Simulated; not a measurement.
## Electronic structure of H6N2Si···HF in real space

Input file:

```
crystal:
  periodic: [false, false, false]
  atoms:
    - { symbol: Si, position_ang: [0.136657, 0.026689, -0.118474] }
    - { symbol: H, position_ang: [0.153418, 0.037101, 1.368295] }
    - { symbol: "N", position_ang: [1.762245, 0.16413, -0.73335] }
    - { symbol: H, position_ang: [2.205199, -0.67832, -1.097075] }
    - { symbol: H, position_ang: [2.44749, 0.759056, -0.265982] }
    - { symbol: "N", position_ang: [-0.788401, 1.338025, -0.779909] }
    - { symbol: H, position_ang: [-1.660573, 1.597039, -0.320067] }
    - { symbol: H, position_ang: [-0.281874, 2.14144, -1.149707] }
    - { symbol: H, position_ang: [-0.329065, -1.332298, -0.543103] }
    - { symbol: F, position_ang: [-2.361295, 0.00244, 1.142616] }
    - { symbol: H, position_ang: [-1.661501, 0.074197, 1.766855] }
basis:
  gaussian: { orbitals: "6-31G*" }
hamiltonian:
  xc: pbe
  dispersion: d4
relax:
  f_tol: 0.03
  max_steps: 50
output:
  orbitals: {}
```

Run with:

```sh
dft run input.yaml --threads 1 --pin off --max-ram 2048MiB --backend cpu --events-out ev --progress --plain --runs-dir out
```

The fields are those of the run's last geometry, not of the input's.

The calculation used RKS PBE-D4/6-31G*.

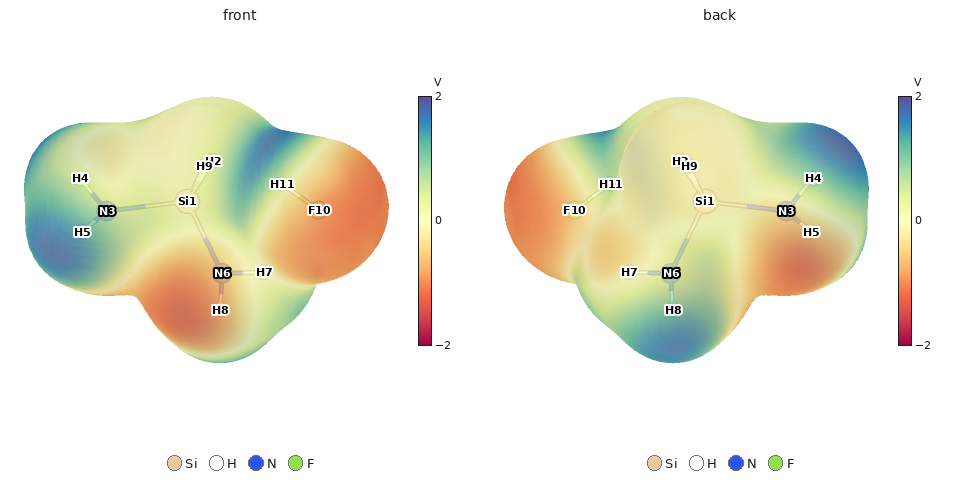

Figure 1. The electrostatic potential painted on the density surface at 0.002 e/bohr³, seen from the front and from behind; red is negative and blue positive.

> Where is the surface potential most negative and most positive?

The most negative region (about −1.3 V, or −30 kcal/mol for a unit charge) lies over N6, the most positive (about +1.8 V, or +42 kcal/mol for a unit charge) over H4 and H5. N6 is a likely acceptor of a hydrogen bond.

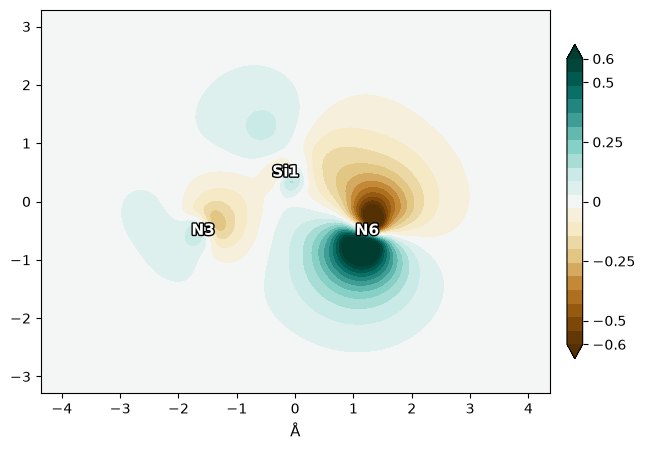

Figure 2. The HOMO on the plane of atoms N3, Si1 and N6 (values in Å⁻³ᐟ²; the overall sign is arbitrary).

> What is the character of this orbital?

Its weight (Hirshfeld) is mainly on N6 (about 70 %) and H9 (about 5 %); largely a lone pair of N6. Its energy is −5.72 eV.

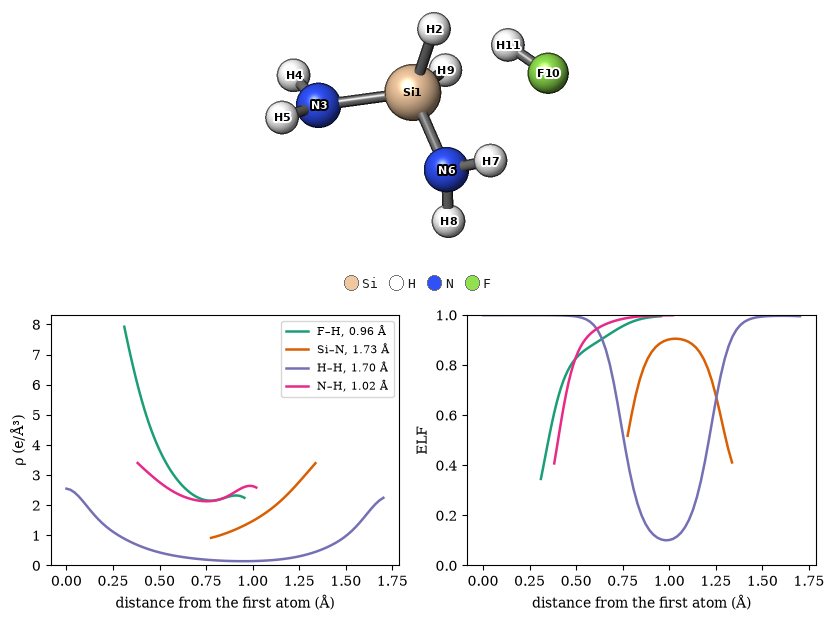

Figure 3. Total electron density and ELF along straight lines between neighbouring atoms. The curves leave out the atomic cores. The structure is drawn too.

> Compare the contacts.

F–H (0.96 Å): ρ at the midpoint is about 4.1 e/Å³; the ELF climbs to about 1 towards the hydrogen, as it does in any bond to H; a covalent bond by its length.
Si–N (1.73 Å): the density is about 1.1 e/Å³ at the midpoint; the ELF peaks at about 0.90 between the atoms; a shared but strongly polarised pair.
H2···H11 (1.70 Å): the density falls to about 0.14 e/Å³ on the way; the ELF dips to about 0.10 between them.
N–H (1.02 Å): the density is about 2.7 e/Å³ at the midpoint; the ELF climbs to about 1 towards the hydrogen; a covalent bond by its length.

Cost: the PBE-D4/6-31G* relaxation behind this (11 atoms in its input) took 52 s of wall time on one thread of Arm Neoverse V1, with a peak memory of 0.12 GiB. The host was shared with other jobs. The program was a development build.
